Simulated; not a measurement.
A series of calculations on Si$_{2}$H$_{7}$Cl

Part 1: Relaxation

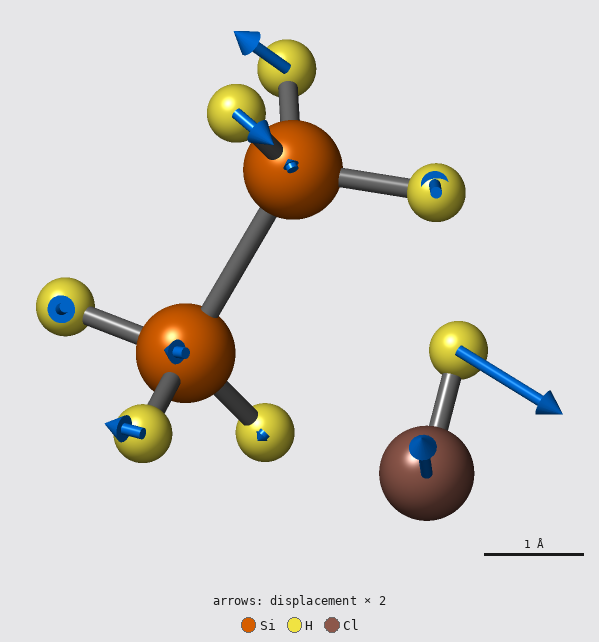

This is a relaxation of Si₂H₇Cl. The starting structure is drawn; blue arrows show the displacements, magnified 2 times. The two geometries are superimposed by the best rigid fit.

Style: ball-and-stick. Shown at a tilt.

The run was meant to prepare an end point of a later path (reaction) calculation, from a guessed geometry; whether the relaxed structure still is that end point isn't judged here.

These are results of an electronic-structure code, RKS B3LYP-D4/def2-SVP, not measurements. (no spin polarisation; force threshold 0.03 eV/Å; at most 50 steps)

**Atoms of which element are displaced furthest, and by how much?**

Hydrogen: up to 0.65 Å, against 0.44 Å for chlorine.

**Describe the change and its energy.**

The largest move after the best rigid fit is that of an H atom, 0.65 Å. By element the largest moves are H 0.65 Å, Cl 0.44 Å, Si 0.16 Å. Some distances before and after: Si–Si 2.260 → 2.360 Å, Cl–H 1.337 → 1.291 Å, H–Si 1.502 → 1.494 Å. Bond angles that change, for instance: Si–Si–H 105.8° → 109.1°, Si–Si–H 113.1° → 110.9°. Over 21 accepted moves (25 points after the start) the energy falls by 3.37 kcal/mol. The largest force component goes from 1.3 to 0.015 eV/Å. The line search rejected the trial steps at points 3, 9, 11, 14 of the run, counted from 0. The forces were under the threshold at step 10 (counted from 0), but the run went on from there. Cost: 17 s on 2 threads of AMD EPYC 9R45 96-Core Processor (Zen 5), on a shared host, peak memory 0.19 GiB.

Part 2: Relaxation

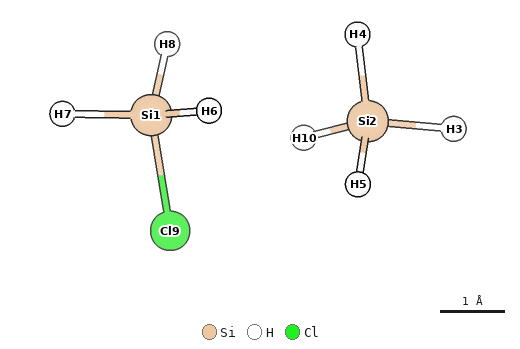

Si₂H₇Cl, before the relaxation. The picture is a ball-and-stick view, seen at a tilt.

The run was meant to prepare an end point of a later path (reaction) calculation, from a guessed geometry; whether the relaxed structure still is that end point isn't judged here.

All numbers below come from an electronic-structure code, RKS B3LYP-D4/def2-SVP.

Input
```yaml
crystal:
  periodic: [false, false, false]
  atoms:
    - { symbol: Si, position_ang: [-0.413951, 0.183985, -0.413537] }
    - { symbol: Si, position_ang: [-0.213187, -0.232465, 2.989197] }
    - { symbol: H, position_ang: [-0.611993, -0.738385, 4.335068] }
    - { symbol: H, position_ang: [1.113282, -0.81089, 2.628489] }
    - { symbol: H, position_ang: [-0.118072, 1.253018, 3.020737] }
    - { symbol: H, position_ang: [0.558838, 0.812851, 0.510979] }
    - { symbol: H, position_ang: [-0.178961, 0.681246, -1.793559] }
    - { symbol: H, position_ang: [-0.300225, -1.294458, -0.365202] }
    - { symbol: Cl, position_ang: [-2.366573, 0.76463, 0.142289] }
    - { symbol: H, position_ang: [-1.227758, -0.619531, 1.99894] }
basis:
  gaussian: { orbitals: def2-SVP }
hamiltonian:
  xc: b3lyp
  dispersion: d4
relax:
  f_tol: 0.03
  max_steps: 50
```

Run as
```bash
dft run input.yaml --threads 2 --pin off --max-ram 3072MiB --backend cpu --events-out ev --progress --plain --runs-dir out
```

Question: Where does the relaxation end?

Answer: The energy falls by 0.170 eV in 5 geometry steps. The largest force component goes from 0.55 to 0.011 eV/Å. H10 moves most after the best rigid fit: 0.39 Å. Largest moves by element: H 0.39 Å, Cl 0.33 Å, Si 0.31 Å. Among the contacts that change: Si1–Si2 3.434 → 4.045 Å, Si1–Cl9 2.112 → 2.079 Å, Si2–H10 1.470 → 1.489 Å, Si1–H6 1.482 → 1.487 Å. The run took 4.6 s on 2 threads of AMD EPYC 9R45 96-Core Processor (Zen 5), on a shared host, peak memory 0.19 GiB.

Step by step:

```
step  E − E(0), eV  largest force component, eV/Å
   0        0.0000                         0.5511
   1       -0.1286                         0.1892
   2       -0.1634                         0.1469
   3       -0.1691                         0.0413
   4       -0.1693                         0.0393
   5       -0.1696                         0.0113
```

Final geometry:

```xyz
10

Si   -0.4418    0.2390   -0.7126
Si   -0.1937   -0.2757    3.2922
H    -0.4981   -0.7327    4.6780
H     1.1200   -0.8373    2.8651
H    -0.1300    1.2124    3.2571
H     0.5172    0.8169    0.2659
H    -0.1469    0.7537   -2.0758
H    -0.3582   -1.2447   -0.6957
Cl   -2.3682    0.8172   -0.1864
H    -1.2589   -0.7488    2.3657
```

After the run, drawn alike:

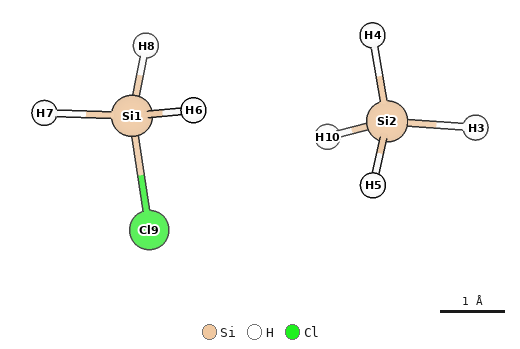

Limits of the set-up: the start holds two separate molecules, 2.6 Å apart at their closest, whose relative position is a soft coordinate.

Part 3: Path

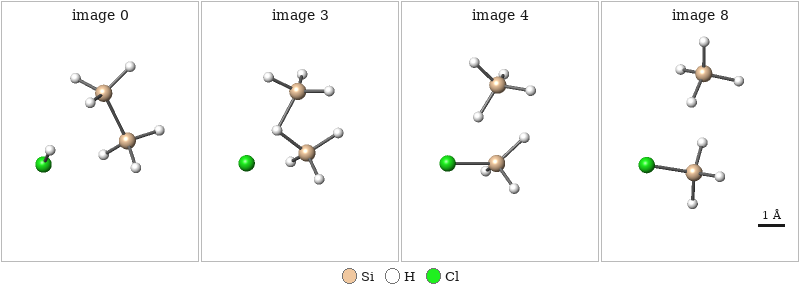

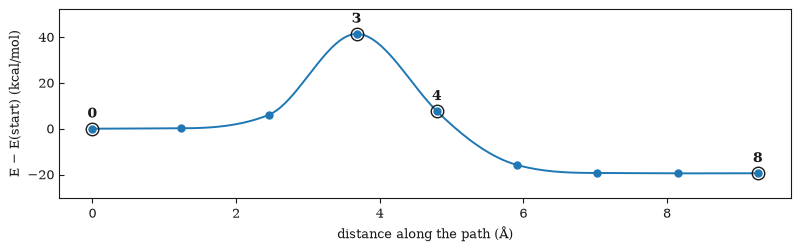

NEB run on Si₂H₇Cl, made up at the start of Si2H6 and HCl. Images are numbered from 0 (start) to 8 (end). Style: ball-and-stick. Shown at a tilt.

These are results of an electronic-structure code, RKS B3LYP-D4/def2-SVP, not measurements. Set-up: 7 movable images; climbing image; force threshold 0.03 eV/Å; iteration limit 60; starting path through a guess of the saddle point.

Describe the mechanism and the energy profile.

Answer. Breaking: Cl–H (1.29 → 3.19 Å), Si–Si (2.36 → 4.05 Å). Forming: Cl–Si (3.66 → 2.08 Å), H–Si (3.35 → 1.49 Å). The energy climbs by 41.4 kcal/mol to image 3 and then falls by 60.9 kcal/mol, so the end point sits at −19.5 kcal/mol. The band is converged. At the top, the vibrational analysis gives one imaginary mode (888i cm⁻¹), as a transition state must have.

Limits of the set-up: the start holds two separate molecules, 2.4 Å apart at their closest, whose relative position is a soft coordinate.

The run took 2.4 min on 2 threads of AMD EPYC 9R45 96-Core Processor (Zen 5) (shared host), peak memory 0.21 GiB.
